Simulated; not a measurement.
Geometry optimisation.

```
crystal:
  lattice:
    - [4.1765778909, 0.0, 0.0]
    - [0.0, 4.1765778909, 0.0]
    - [0.0, 0.0, 8.8552638034]
  atoms:
    - { symbol: Sr, position: [0.5, 0.5, 0.5] }
    - { symbol: Be, position: [0.0, 0.0, 0.0] }
    - { symbol: Cl, position: [0.0, 0.0, 0.6712997243] }
    - { symbol: Cl, position: [0.5, 0.0, 0.0] }
    - { symbol: Cl, position: [0.0, 0.5, 0.0] }
    - { symbol: Cl, position: [0.0, 0.0, 0.3287002757] }
basis:
  ecutwfc: 420
kpoints:
  mp_grid: { grid: [8, 8, 4] }
hamiltonian:
  xc: pbe
scf:
  occupations: { method: gaussian, width: 0.02 }
  max_iter: 75
output:
  forces: true
  eigenvalues: true
  stress: true
relax:
  adjacent_minimum: "off"
  f_tol: 0.01
  max_steps: 80
  cell: { stress_tol: 0.05 }
magnetization:
  spin_polarized: true
  initial_magnetization: 15
```

Run as:
```bash
dft run input.yaml --threads 1 --pin off --max-ram 2048MiB --backend cpu --events-out ev --progress --plain --runs-dir out
```

How does the optimisation go?

Answer. The optimisation met its thresholds at geometry 5, counting the start as the first. The energy fell by about 0.61 meV/atom from the first step to the last. The largest force component goes from about 0.026 eV/Å at the start to 7 × 10⁻⁴ eV/Å at the end, with a peak of 0.041 eV/Å at step 2. The volume grows from 25.74 to 26.34 Å³ per atom (+2.3 %), as the pressure goes from 0.077 GPa to about 0 GPa.

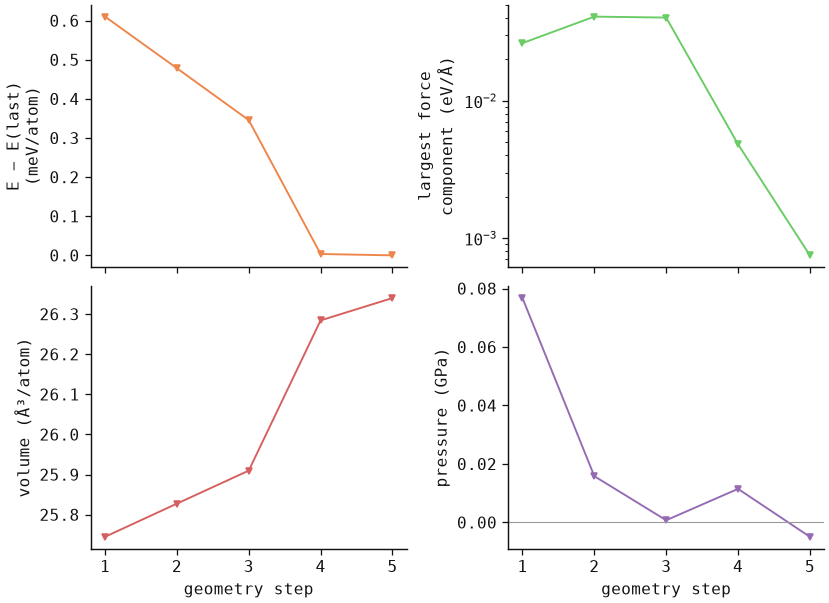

History of the run, step by step. Atoms and cell relax. A closing SCF on a freshly chosen basis isn't drawn.

Is anything amiss with this input?

Answer. The input holds an odd setting (an impossible spin). The SCF closed; whether the result suffers isn't judged here.

The run behind this (6 atoms in its input) took 3 min on one thread of AMD EPYC 7R43 (Zen 3). The host was shared, so the time is rough. The program was a development build.
